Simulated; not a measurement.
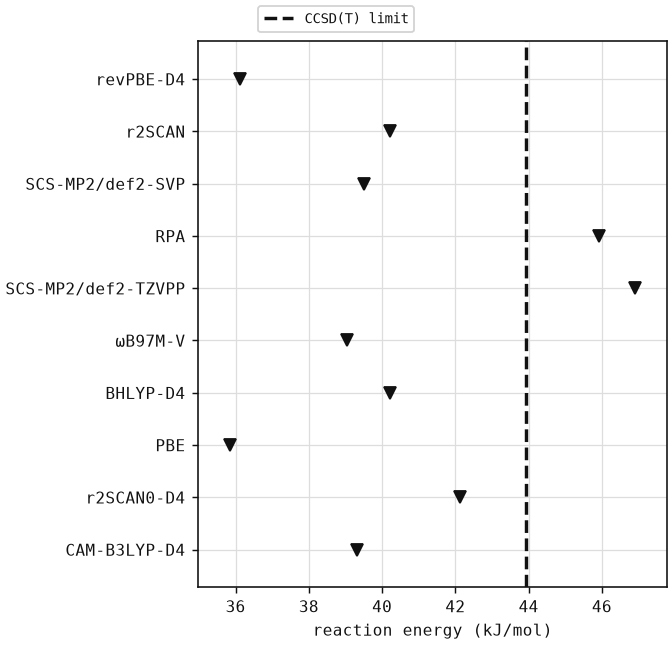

Electronic reaction energy of CH₄F₂SSn ([CH3][Sn]([F])([F])[SH]) + AlHSF₂ ([F][Al]([F])[SH]) → SnH₂S₂F₂ ([F][Sn]([F])([SH])[SH]) + CH₃AlF₂ ([CH3][Al]([F])[F]) (SMILES in brackets) at several levels (functionals in def2-TZVPP unless a basis is named), isolated molecules at PBE0-D4 triple-zeta geometries, minima by their frequencies, no zero-point or thermal terms. The line is frozen-core CCSD(T) at the basis limit (MP2 extrapolated from triple and quadruple zeta, plus CCSD(T) less MP2 in a smaller set). RPA holds a correlation term that converges slowly with the basis, so part of the distance to the limit is basis error. No dispersion term is added to r2SCAN and PBE. The distance of SCS-MP2/def2-SVP and SCS-MP2/def2-TZVPP to the limit includes basis error. Core potentials past Kr.

> Which level comes closest to the line (CCSD(T) limit), and which misses most?

Closest r2SCAN0-D4 (42.1 kJ/mol), against 43.9 kJ/mol; farthest PBE (35.9 kJ/mol).

> What range do the values span, the line included?

From 35.9 kJ/mol (PBE) to 46.9 kJ/mol (SCS-MP2/def2-TZVPP).

Note: outer-core shells are correlated without core-valence functions, which makes the correlated values less sure; spin-orbit coupling is left out, and with Sn it can shift these values.
